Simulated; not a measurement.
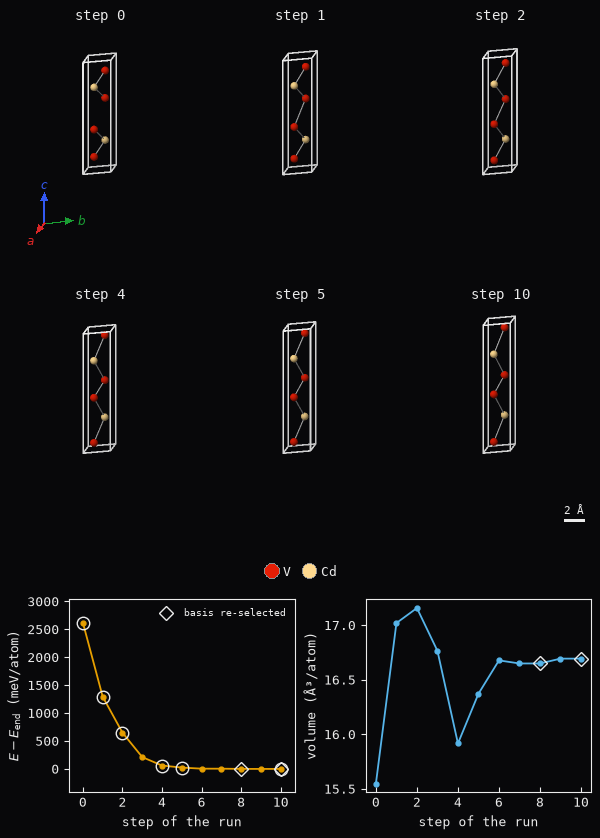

Frames of a relaxation of solid V2Cd (built on the 2H molybdenite_194 type) (coarse preliminary run), marked on the history of the run. Style: ball-and-stick. Shown: the cell of the calculation, slightly off an axis.

Case: 2H molybdenite type (P6_3/mmc, No. 194).

Method: DFT PBE, scalar-relativistic, plane waves, PAW.

Input file:
```yaml
crystal:
  lattice:
    - [3.0255749836, 0.0, 0.0]
    - [-1.5127874918, 2.6202247969, 0.0]
    - [0.0, 0.0, 11.7682459903]
  atoms:
    - { symbol: V, position: [0.3333333333, 0.6666666667, 0.6275], spin: 1.0 }
    - { symbol: V, position: [0.6666666667, 0.3333333333, 0.1275], spin: 1.0 }
    - { symbol: V, position: [0.3333333333, 0.6666666667, 0.8725], spin: 1.0 }
    - { symbol: V, position: [0.6666666667, 0.3333333333, 0.3725], spin: 1.0 }
    - { symbol: Cd, position: [0.3333333333, 0.6666666667, 0.25] }
    - { symbol: Cd, position: [0.6666666667, 0.3333333333, 0.75] }
basis:
  ecutwfc: 420
kpoints:
  mp_grid: { grid: [6, 6, 2] }
hamiltonian:
  xc: pbe
scf:
  occupations: { method: gaussian, width: 0.1 }
  lower_state_search: "off"
output:
  forces: true
  stress: true
  eigenvalues: true
  populations: true
magnetization:
  spin_polarized: true
relax:
  adjacent_minimum: "off"
  f_tol: 0.04
  max_steps: 70
  cell: { stress_tol: 0.4 }
```

Launched with:
```bash
dft run input.yaml --threads 1 --pin off --max-ram 2560MiB --backend cpu --events-out ev --progress --plain --runs-dir out
```

Q: What happens along the run?

A: Over 8 accepted moves (10 points after the start) the energy falls by 2620 meV per atom. The largest force component goes from 9.5 to 0.011 eV/Å. The pressure goes from 65.53 to 0.06 GPa. At 2 points the geometry stayed and the basis and grid were re-selected for the new cell (energy shift of 3.7 meV per atom at most each time). The largest moves relative to the cell, 0.85 Å, are those of V1, V2, V3 and V4. V2 goes along −c. Cd stays in place. The volume changes by +7.4 %, with a = b 3.026 → 2.932 Å (−3.1 %), c 11.768 → 13.451 Å (+14.3 %). Some distances before and after: V1–V3 2.883 → 4.999 Å, V1–V4 3.472 → 2.418 Å, V1–Cd6 2.265 → 3.019 Å, Cd5–Cd5 3.026 → 2.932 Å. New near contacts form: V1–V4 (3.47 → 2.42 Å), V2–V3 (3.47 → 2.42 Å). Bond angles that change, for instance: Cd5–V2–Cd5 83.8° → 58.1°. The space group stays P6_3/mmc (No. 194). The program noted that the starting moments weren't kept. The run took 2.5 min on 1 thread of Arm Neoverse V2, with other jobs on the host, peak memory 0.46 GiB. Energy changes below include the shifts from bases selected anew. From step 0 to 1: V atoms move most (0.20 Å), volume +9.5 %, energy −1325 meV per atom. From step 1 to 2: V atoms move most (0.20 Å), volume +0.8 %, energy −646 meV per atom. From step 2 to 4: V atoms move most (0.42 Å), volume −7.2 %, energy −589 meV per atom. From step 4 to 5: V atoms move most (0.08 Å), volume +2.9 %, energy −36.8 meV per atom. From step 5 to 10: V atoms move most (0.04 Å), volume +2.0 %, energy −24.0 meV per atom.

```json
{"step": "0", "E − E(0), meV/atom": "0.00", "largest force component, eV/Å": "9.4649", "pressure, GPa": "65.53", "volume, Å³/atom": "15.549", "note": ""}
{"step": "1", "E − E(0), meV/atom": "-1324.65", "largest force component, eV/Å": "5.4217", "pressure, GPa": "23.31", "volume, Å³/atom": "17.020", "note": ""}
{"step": "2", "E − E(0), meV/atom": "-1970.92", "largest force component, eV/Å": "3.6144", "pressure, GPa": "7.11", "volume, Å³/atom": "17.158", "note": ""}
{"step": "3", "E − E(0), meV/atom": "-2408.39", "largest force component, eV/Å": "2.3408", "pressure, GPa": "-0.66", "volume, Å³/atom": "16.765", "note": ""}
{"step": "4", "E − E(0), meV/atom": "-2559.51", "largest force component, eV/Å": "1.4507", "pressure, GPa": "8.24", "volume, Å³/atom": "15.917", "note": ""}
{"step": "5", "E − E(0), meV/atom": "-2596.30", "largest force component, eV/Å": "0.6137", "pressure, GPa": "1.02", "volume, Å³/atom": "16.372", "note": ""}
{"step": "6", "E − E(0), meV/atom": "-2615.72", "largest force component, eV/Å": "0.0449", "pressure, GPa": "-0.36", "volume, Å³/atom": "16.678", "note": ""}
{"step": "7", "E − E(0), meV/atom": "-2616.10", "largest force component, eV/Å": "0.0086", "pressure, GPa": "-0.10", "volume, Å³/atom": "16.650", "note": ""}
{"step": "8", "E − E(0), meV/atom": "-2619.77", "largest force component, eV/Å": "0.0103", "pressure, GPa": "0.31", "volume, Å³/atom": "16.650", "note": "same geometry, new basis"}
{"step": "9", "E − E(0), meV/atom": "-2620.29", "largest force component, eV/Å": "0.0109", "pressure, GPa": "0.06", "volume, Å³/atom": "16.694", "note": ""}
{"step": "10", "E − E(0), meV/atom": "-2620.30", "largest force component, eV/Å": "0.0112", "pressure, GPa": "0.06", "volume, Å³/atom": "16.694", "note": "same geometry, new basis"}
```
